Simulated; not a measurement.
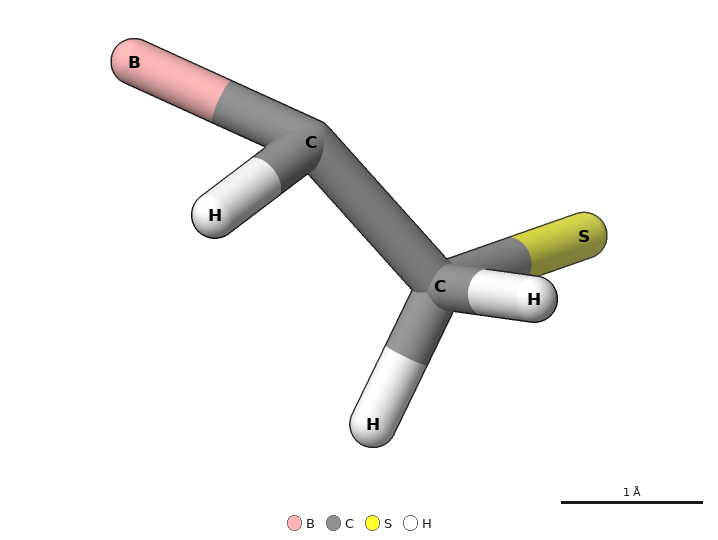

Starting geometry of the run.

Input file:

```yaml
crystal:
  periodic: [false, false, false]
  atoms:
    - {symbol: B, position_ang: [-1.234578, -1.773768, 1.465859]}
    - {symbol: C, position_ang: [-0.501726, -0.622781, 1.135352]}
    - {symbol: C, position_ang: [0.255494, 0.024791, 0.113800]}
    - {symbol: S, position_ang: [-0.712126, 0.882332, -1.172225]}
    - {symbol: H, position_ang: [1.000970, -0.634080, -0.346558]}
    - {symbol: H, position_ang: [0.844769, 0.782327, 0.664918]}
    - {symbol: H, position_ang: [0.199731, -1.296246, 1.557256]}
basis:
  gaussian: {orbitals: def2-SVP}
hamiltonian: {xc: pbe, dispersion: d4}
relax: {f_tol: 0.03, max_steps: 250}
```

Command:

```sh
dft run in.yaml --threads 2 --pin off --events-out ev --progress --plain --max-ram 4352MiB
```

What the program printed (its end):

```
mean field -13617.99226059 eV, -500.4519849700 hartree, gradient 2.2e-5 eV, S^2 0.000000; 1 other end points of the search recorded, 0 dependent functions left out
the calculation of the forces begins
reference -13617.99228828 eV, -500.4519859874 hartree; 18, 18 occupied and 57, 57 virtual orbitals, 849 factors
Total energy: -13618.13993657 eV, -500.4574119622 hartree
Atom 0 at    -1.288685    -0.724065     0.575217 Å, force     0.009667    -0.012012     0.020869 eV/Å
Atom 1 at    -0.175907    -1.015595     1.345045 Å, force    -0.016862     0.013326    -0.024138 eV/Å
Atom 2 at     0.356249    -0.085150     0.195290 Å, force     0.028604     0.010715    -0.006344 eV/Å
Atom 3 at    -1.238273     0.292171    -0.850255 Å, force     0.010400    -0.000255     0.003594 eV/Å
Atom 4 at     1.048799    -0.580427    -0.518945 Å, force    -0.017844     0.010861     0.011913 eV/Å
Atom 5 at     0.712403     0.911928     0.533041 Å, force    -0.011803    -0.019385    -0.009429 eV/Å
Atom 6 at     0.437948    -1.436287     2.139008 Å, force    -0.002161    -0.003250     0.003536 eV/Å
Dipole moment:     0.228090     0.071461    -0.028254 e Å
```

The calculation behind this (7 atoms in its input) took 21 s of wall time on 2 threads of Arm Neoverse V2. The host was shared with other jobs. The program was a development build.
